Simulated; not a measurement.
Run report: SiN₃H₁₀F, geometry relaxation (part 2 of 2)

SiN₃H₁₀F; RKS PBE0/6-31G. It belongs to a series of runs on one base structure; here: end point B relaxed.

Geometry of the input (Å):
```
Si -0.8855  -0.8844  -0.9863
N  -0.2400  -0.2514  1.9938
H  -0.5608  -2.1603  -0.2875
H  -1.9174  0.0377  -0.4350
N  -1.4877  -1.3539  -2.5618
H  1.6782  1.3882  0.0745
F  0.5551  -0.0050  -1.1649
H  0.4275  0.4965  1.8158
N  1.9581  1.9513  0.8703
H  -1.0753  0.0510  2.4722
H  0.1758  -1.0745  2.4040
H  -2.0501  -0.7497  -3.1388
H  -1.1638  -2.1823  -3.0355
H  2.9133  1.8211  1.1620
H  1.6725  2.9157  0.8170
```

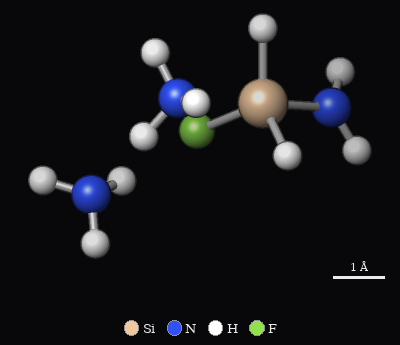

The geometry at step 12 of the log (ball-and-stick view, seen at a tilt).

### Trajectory as extended XYZ, continued
```
15
Properties=species:S:1:pos:R:3:forces:R:3 step=6 energy=-15214.97191
Si   -0.8105   -0.7842   -0.6418    0.0513   0.0069   0.0823
N    -0.2034   -0.2239    1.5043   -0.0527   0.0344  -0.1279
H    -0.4956   -2.1633   -0.1204   -0.0427   0.0639   0.0072
H    -1.9469    0.1461   -0.3090    0.0205  -0.0201   0.0456
N    -1.3937   -1.2730   -2.2438   -0.0089  -0.0371  -0.1013
H     1.5791    1.2941   -0.0165    0.0402   0.0553   0.0496
F     0.6486    0.0988   -1.0180   -0.0429  -0.0659  -0.0251
H     0.4946    0.5588    1.4581   -0.0171  -0.0417   0.0023
N     1.7588    1.7497    0.8796   -0.0037   0.0114   0.0293
H    -1.0474    0.0566    1.9960    0.0057   0.0113   0.0317
H     0.1970   -1.0456    1.9471    0.0504  -0.0065   0.0162
H    -1.9284   -0.6579   -2.8387    0.0064  -0.0031   0.0158
H    -1.0421   -2.0876   -2.7246    0.0040   0.0142   0.0046
H     2.6954    1.6063    1.2307    0.0121  -0.0258  -0.0130
H     1.4944    2.7250    0.8970   -0.0225   0.0027  -0.0173
15
Properties=species:S:1:pos:R:3:forces:R:3 step=7 energy=-15214.97479
Si   -0.8316   -0.7962   -0.6421   -0.0843  -0.0756   0.0860
N    -0.1864   -0.2133    1.4598    0.0014  -0.0248   0.0139
H    -0.5823   -2.1704   -0.0935    0.0084  -0.0613   0.0404
H    -1.9608    0.1351   -0.3063   -0.0248   0.0600   0.0091
N    -1.4120   -1.2871   -2.2470   -0.0108   0.0129  -0.0499
H     1.6269    1.3238    0.0092    0.0036  -0.0132  -0.0825
F     0.6482    0.0260   -1.0357    0.1651   0.1262   0.0336
H     0.4855    0.5909    1.4104   -0.0103  -0.0230   0.0138
N     1.7591    1.7723    0.9132    0.0137   0.0102  -0.0226
H    -1.0113    0.0341    1.9998   -0.0397  -0.0230   0.0103
H     0.2685   -1.0195    1.8825   -0.0063   0.0102  -0.0119
H    -1.9279   -0.6621   -2.8467   -0.0188   0.0084  -0.0270
H    -1.0519   -2.0969   -2.7276    0.0004  -0.0234  -0.0189
H     2.6757    1.6140    1.3088   -0.0075   0.0212  -0.0012
H     1.5002    2.7492    0.9152    0.0100  -0.0047   0.0069
15
Properties=species:S:1:pos:R:3:forces:R:3 step=8 energy=-15214.97909
Si   -0.8266   -0.7921   -0.6274   -0.0493  -0.0581  -0.0847
N    -0.1982   -0.2263    1.4668    0.0020   0.0449   0.0415
H    -0.5703   -2.1710   -0.0848   -0.0243  -0.0314  -0.0151
H    -1.9560    0.1455   -0.2975   -0.0139   0.0149  -0.0096
N    -1.4006   -1.2762   -2.2448    0.0325   0.0336   0.0952
H     1.6238    1.3218   -0.0144   -0.0156  -0.0159  -0.0107
F     0.6564    0.0417   -1.0105    0.0474   0.0204  -0.0096
H     0.4764    0.5762    1.4174    0.0053  -0.0207  -0.0082
N     1.7584    1.7678    0.8916    0.0003   0.0051   0.0031
H    -1.0271    0.0237    2.0009   -0.0024  -0.0168   0.0004
H     0.2504   -1.0339    1.8926    0.0138   0.0060  -0.0046
H    -1.9159   -0.6499   -2.8446   -0.0006   0.0060  -0.0003
H    -1.0434   -2.0876   -2.7261    0.0046  -0.0032  -0.0001
H     2.6788    1.6171    1.2810    0.0000   0.0076   0.0006
H     1.4936    2.7430    0.8997    0.0003   0.0077   0.0022
15
Properties=species:S:1:pos:R:3:forces:R:3 step=9 energy=-15214.97841 accepted=F
Si   -0.8247   -0.7918   -0.6226   -0.2597   0.0062   0.0722
N    -0.1891   -0.2266    1.4675    0.0148  -0.0027   0.0335
H    -0.6309   -2.1789   -0.0704    0.0611   0.0134  -0.0082
H    -1.9565    0.1569   -0.2982    0.0914  -0.0465  -0.0311
N    -1.3881   -1.2653   -2.2439    0.0357   0.0314   0.0131
H     1.6202    1.3020   -0.0201   -0.0188   0.0069   0.0019
F     0.6696    0.0258   -0.9930    0.0714  -0.0294  -0.0519
H     0.4730    0.5868    1.4164   -0.0045  -0.0045  -0.0156
N     1.7456    1.7618    0.8807    0.0207   0.0139   0.0111
H    -1.0146   -0.0009    2.0154   -0.0560   0.0238   0.0050
H     0.2815   -1.0242    1.8872    0.0341  -0.0443  -0.0168
H    -1.9041   -0.6376   -2.8412    0.0100   0.0183  -0.0082
H    -1.0192   -2.0677   -2.7313   -0.0120  -0.0180  -0.0045
H     2.6651    1.6256    1.2767    0.0185   0.0032   0.0124
H     1.4720    2.7342    0.8768   -0.0067   0.0282  -0.0129
15
Properties=species:S:1:pos:R:3:forces:R:3 step=10 energy=-15214.98087
Si   -0.8271   -0.7943   -0.6253    0.0096  -0.0147  -0.0637
N    -0.1932   -0.2310    1.4684    0.0035   0.0278   0.0279
H    -0.6001   -2.1774   -0.0788   -0.0140  -0.0162  -0.0125
H    -1.9459    0.1587   -0.3000    0.0008   0.0127  -0.0100
N    -1.3990   -1.2689   -2.2449    0.0218   0.0233   0.0634
H     1.6262    1.3153   -0.0145   -0.0153  -0.0113  -0.0052
F     0.6744    0.0168   -1.0041   -0.0235  -0.0204   0.0129
H     0.4738    0.5776    1.4161   -0.0014  -0.0134  -0.0036
N     1.7505    1.7723    0.8878    0.0055   0.0056  -0.0007
H    -1.0208    0.0076    2.0096   -0.0005  -0.0117  -0.0023
H     0.2677   -1.0349    1.8882    0.0109   0.0023  -0.0082
H    -1.9039   -0.6357   -2.8465    0.0046   0.0041   0.0021
H    -1.0502   -2.0846   -2.7254    0.0022   0.0016   0.0019
H     2.6690    1.6327    1.2859   -0.0044   0.0074  -0.0013
H     1.4786    2.7457    0.8835    0.0002   0.0027  -0.0006
15
Properties=species:S:1:pos:R:3:forces:R:3 step=11 energy=-15214.98468
Si   -0.8290   -0.7996   -0.6153    0.0910   0.0610   0.0358
N    -0.1783   -0.2467    1.4726   -0.0043  -0.0318   0.0454
H    -0.6919   -2.1939   -0.0559    0.0031   0.0572  -0.0279
H    -1.9113    0.2059   -0.3082    0.0494  -0.0223  -0.0090
N    -1.3910   -1.2442   -2.2430   -0.0151   0.0103  -0.0464
H     1.6237    1.2900   -0.0149    0.0002   0.0278   0.0441
F     0.7230   -0.0631   -0.9762   -0.1252  -0.0785   0.0384
H     0.4612    0.5842    1.4161   -0.0301  -0.0230   0.0075
N     1.7237    1.7844    0.8725    0.0173   0.0194  -0.0340
H    -1.0025   -0.0500    2.0373    0.0445  -0.0050  -0.0288
H     0.3240   -1.0392    1.8692   -0.0220   0.0391  -0.0348
H    -1.8583   -0.5876   -2.8516    0.0330  -0.0310   0.0328
H    -1.0649   -2.0710   -2.7213   -0.0128   0.0168   0.0037
H     2.6387    1.6784    1.2911   -0.0451   0.0110  -0.0209
H     1.4327    2.7524    0.8275    0.0161  -0.0509  -0.0059
15
Properties=species:S:1:pos:R:3:forces:R:3 step=12 energy=-15214.98712
Si   -0.8252   -0.8001   -0.6036    0.0726   0.0481   0.0734
N    -0.1680   -0.2631    1.4765    0.0177  -0.0852   0.0937
H    -0.7656   -2.2025   -0.0420    0.0229   0.1120  -0.0271
H    -1.8697    0.2513   -0.3082    0.0682  -0.0447  -0.0279
N    -1.3832   -1.2196   -2.2390   -0.0330   0.0363  -0.0943
H     1.6264    1.2615   -0.0161    0.0041   0.0758   0.0996
F     0.7653   -0.1364   -0.9494   -0.1517  -0.0840   0.0533
H     0.4469    0.5868    1.4166   -0.0466  -0.0330   0.0147
N     1.6950    1.7929    0.8548    0.0396   0.0257  -0.0698
H    -0.9854   -0.1013    2.0645    0.0928  -0.0081  -0.0763
H     0.3699   -1.0454    1.8506   -0.0634   0.0898  -0.0553
H    -1.8136   -0.5418   -2.8533    0.0514  -0.0677   0.0568
H    -1.0820   -2.0575   -2.7148   -0.0216   0.0289   0.0057
H     2.6027    1.7214    1.2989   -0.0921   0.0196  -0.0468
H     1.3865    2.7538    0.7645    0.0390  -0.1134   0.0002
15
Properties=species:S:1:pos:R:3:forces:R:3 step=13 energy=-15214.99014
Si   -0.8240   -0.7942   -0.5964    0.0801  -0.0105   0.0762
N    -0.1567   -0.2787    1.4804   -0.0236  -0.0304   0.0927
H    -0.8064   -2.1942   -0.0279   -0.0014   0.0910  -0.0403
H    -1.8406    0.2896   -0.3235    0.0742  -0.0372   0.0214
N    -1.3783   -1.2033   -2.2356   -0.0260   0.0288  -0.0934
H     1.6214    1.2412   -0.0136    0.0091   0.0828   0.0965
F     0.7877   -0.1819   -0.9274   -0.1015  -0.0489   0.0184
H     0.4426    0.5824    1.4228   -0.0409  -0.0442   0.0153
N     1.6747    1.7956    0.8442    0.0431   0.0351  -0.0735
H    -0.9711   -0.1369    2.0771    0.0848  -0.0051  -0.0565
H     0.3981   -1.0552    1.8411   -0.0654   0.0791  -0.0683
H    -1.7801   -0.5145   -2.8567    0.0406  -0.0652   0.0502
H    -1.0981   -2.0518   -2.7053   -0.0195   0.0274   0.0021
H     2.5813    1.7536    1.2943   -0.0945   0.0135  -0.0461
H     1.3493    2.7482    0.7263    0.0406  -0.1161   0.0054
15
Properties=species:S:1:pos:R:3:forces:R:3 step=14 energy=-15214.99231
Si   -0.8029   -0.7944   -0.5761   -0.0051   0.0697   0.0512
N    -0.1454   -0.3079    1.4914    0.0404  -0.0695   0.1136
H    -0.8933   -2.1952   -0.0161    0.0001   0.0954  -0.0157
H    -1.7308    0.3708   -0.3076    0.0334  -0.0876  -0.0713
N    -1.3637   -1.1570   -2.2263   -0.0052   0.0301  -0.1088
H     1.6175    1.1943   -0.0185    0.0184   0.1435   0.1753
F     0.8565   -0.3068   -0.8749   -0.0770  -0.0330   0.0003
H     0.4278    0.5714    1.4391   -0.0313  -0.0571  -0.0270
N     1.6209    1.8017    0.8073    0.0849   0.1035  -0.0982
H    -0.9498   -0.2022    2.1074    0.0514  -0.0108  -0.0555
H     0.4372   -1.0782    1.8172   -0.0324   0.0734  -0.0105
H    -1.6989   -0.4351   -2.8522    0.0579  -0.1400   0.0906
H    -1.1459   -2.0279   -2.6925   -0.0386   0.1174   0.0321
H     2.5188    1.8358    1.2809   -0.1875  -0.0050  -0.1134
H     1.2519    2.7304    0.6209    0.0906  -0.2300   0.0372
15
Properties=species:S:1:pos:R:3:forces:R:3 step=15 energy=-15214.99543
Si   -0.8044   -0.7864   -0.5756    0.0088  -0.0197   0.0093
N    -0.1405   -0.3182    1.4964    0.0197   0.0421   0.0377
H    -0.9042   -2.1806   -0.0078   -0.0125   0.0422  -0.0331
H    -1.7331    0.3792   -0.3274    0.0532  -0.0386   0.0195
N    -1.3627   -1.1535   -2.2257    0.0009   0.0023  -0.0706
H     1.6337    1.1892   -0.0144   -0.0083   0.0989   0.1101
F     0.8561   -0.3070   -0.8759   -0.0649  -0.0230   0.0168
H     0.4299    0.5616    1.4360   -0.0172  -0.0373   0.0121
N     1.6188    1.8006    0.8058    0.0748   0.0552  -0.0659
H    -0.9424   -0.2115    2.1142    0.0279  -0.0063  -0.0327
H     0.4451   -1.0849    1.8223   -0.0263   0.0329  -0.0300
H    -1.6940   -0.4346   -2.8544    0.0340  -0.0819   0.0509
H    -1.1507   -2.0268   -2.6879   -0.0221   0.0764   0.0181
H     2.5106    1.8531    1.2853   -0.1168  -0.0059  -0.0624
H     1.2377    2.7198    0.6091    0.0489  -0.1372   0.0201
15
Properties=species:S:1:pos:R:3:forces:R:3 step=16 energy=-15214.99701
Si   -0.8070   -0.7902   -0.5748    0.0441   0.0000  -0.0072
N    -0.1381   -0.3180    1.4976   -0.0052   0.0177   0.0182
H    -0.9146   -2.1835   -0.0129   -0.0057   0.0163   0.0064
H    -1.7303    0.3748   -0.3222    0.0138  -0.0075   0.0162
N    -1.3611   -1.1516   -2.2272    0.0033   0.0017  -0.0097
H     1.6355    1.1905   -0.0112   -0.0106   0.0295   0.0265
F     0.8540   -0.3141   -0.8699   -0.0363  -0.0191  -0.0039
H     0.4346    0.5593    1.4368   -0.0187  -0.0245   0.0037
N     1.6202    1.8025    0.8053    0.0396   0.0105  -0.0271
H    -0.9414   -0.2082    2.1118    0.0115   0.0000  -0.0037
H     0.4441   -1.0853    1.8258   -0.0073   0.0068  -0.0187
H    -1.6893   -0.4323   -2.8542    0.0061  -0.0143   0.0037
H    -1.1509   -2.0227   -2.6914   -0.0052   0.0141  -0.0015
H     2.5121    1.8631    1.2786   -0.0282  -0.0051  -0.0041
H     1.2319    2.7155    0.6079   -0.0013  -0.0260   0.0013
15
Properties=species:S:1:pos:R:3:forces:R:3 step=17 energy=-15214.99765
Si   -0.8038   -0.7899   -0.5725    0.0256   0.0029  -0.0045
N    -0.1358   -0.3234    1.4996    0.0074   0.0140   0.0099
H    -0.9341   -2.1780   -0.0048   -0.0073  -0.0029  -0.0054
H    -1.7101    0.3872   -0.3195   -0.0043   0.0040  -0.0020
N    -1.3576   -1.1448   -2.2267    0.0068  -0.0002   0.0176
H     1.6335    1.1895   -0.0142   -0.0034  -0.0025   0.0005
F     0.8635   -0.3374   -0.8633   -0.0208  -0.0092   0.0026
H     0.4333    0.5553    1.4386   -0.0059  -0.0108   0.0041
N     1.6123    1.8039    0.7990    0.0161   0.0080  -0.0102
H    -0.9366   -0.2187    2.1173   -0.0012  -0.0007   0.0009
H     0.4502   -1.0902    1.8207    0.0034  -0.0029  -0.0051
H    -1.6731   -0.4218   -2.8552   -0.0028   0.0053  -0.0074
H    -1.1579   -2.0184   -2.6899   -0.0004  -0.0050  -0.0067
H     2.5025    1.8758    1.2724   -0.0012  -0.0060   0.0080
H     1.2135    2.7107    0.5984   -0.0119   0.0059  -0.0024
15
Properties=species:S:1:pos:R:3:forces:R:3 step=18 energy=-15214.99807
Si   -0.8003   -0.7894   -0.5673    0.0031   0.0072  -0.0099
N    -0.1299   -0.3325    1.5055    0.0018  -0.0024  -0.0012
H    -0.9687   -2.1738   -0.0001    0.0020   0.0047   0.0024
H    -1.6825    0.4077   -0.3209   -0.0017   0.0006  -0.0004
N    -1.3513   -1.1322   -2.2252    0.0034  -0.0015   0.0083
H     1.6330    1.1820   -0.0164    0.0028  -0.0113  -0.0024
F     0.8780   -0.3744   -0.8480   -0.0102  -0.0013   0.0064
H     0.4318    0.5500    1.4443    0.0018   0.0007  -0.0060
N     1.5988    1.8071    0.7876    0.0039   0.0191   0.0011
H    -0.9268   -0.2378    2.1294   -0.0049  -0.0013   0.0034
H     0.4642   -1.0976    1.8152    0.0050  -0.0046   0.0023
H    -1.6476   -0.4024   -2.8555    0.0016  -0.0029  -0.0009
H    -1.1686   -2.0103   -2.6874   -0.0011   0.0029  -0.0033
H     2.4845    1.8993    1.2659   -0.0043  -0.0053  -0.0015
H     1.1852    2.7042    0.5729   -0.0031  -0.0046   0.0017
```

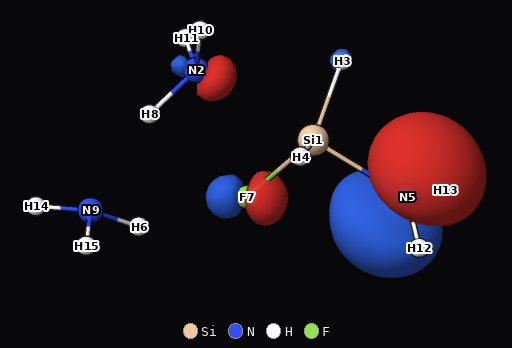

The HOMO at ±0.15 Å⁻³ᐟ² (red and blue are the two phases), seen face on. Its energy is −5.99 eV.

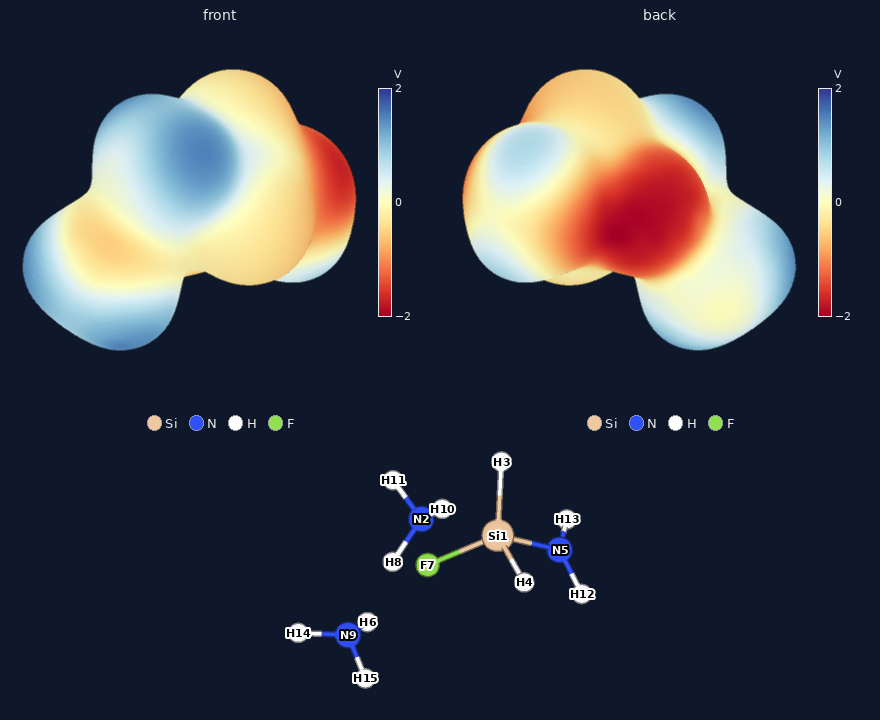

The electrostatic potential painted on the density surface at 0.001 e/bohr³, seen at a tilt and from behind; the colour scale runs from red (negative) to blue (positive). The bare structure is drawn below in the same view. A positive charge is drawn to the negative regions and a negative charge to the positive ones.

### Key numbers

| quantity | value |
| --- | --- |
| outcome | converged |
| total energy | −15214.9981 eV |
| mean-field energy | −15214.9981 eV |
| largest force (length of the vector) at the end | 0.020 eV/Å |
| wall time | 71 s |
| peak memory | 0.25 GiB |

Hardware used: one thread of Arm Neoverse V2. The host was shared with other jobs. The program was a development build.
